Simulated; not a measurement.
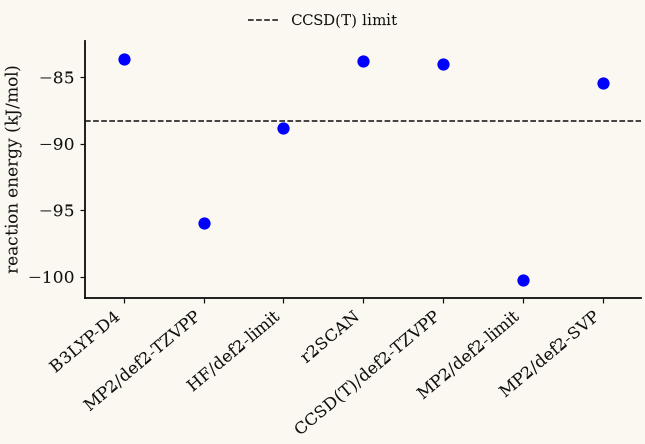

Electronic reaction energy of BSiH₄F (B[SiH2]F) + H₂Se ([SeH2]) → SiH₃SeF (F[SiH2][SeH]) + BH₃ (B) (SMILES in brackets) at several levels (functionals in def2-TZVPP unless a basis is named), isolated molecules at PBE0-D4 triple-zeta geometries, minima by their frequencies, no zero-point or thermal terms. The line is frozen-core CCSD(T) at the basis limit (MP2 extrapolated from triple and quadruple zeta, plus CCSD(T) less MP2 in a smaller set). No dispersion term is added to r2SCAN. The distance of MP2/def2-TZVPP, CCSD(T)/def2-TZVPP and MP2/def2-SVP to the limit includes basis error. The limit lies 4.3 kJ/mol from CCSD(T)/def2-TZVPP, so the line itself is uncertain by a part of that.

Which level comes closest to the line (CCSD(T) limit), and which misses most?

Closest HF/def2-limit (−88.8 kJ/mol), against −88.3 kJ/mol; farthest MP2/def2-limit (−100.3 kJ/mol).

What range do the values span, the line included?

From −100.3 kJ/mol (MP2/def2-limit) to −83.6 kJ/mol (B3LYP-D4).

Caveats: no scalar relativity up to krypton; outer-core shells are correlated without core-valence functions, which makes the correlated values less sure.
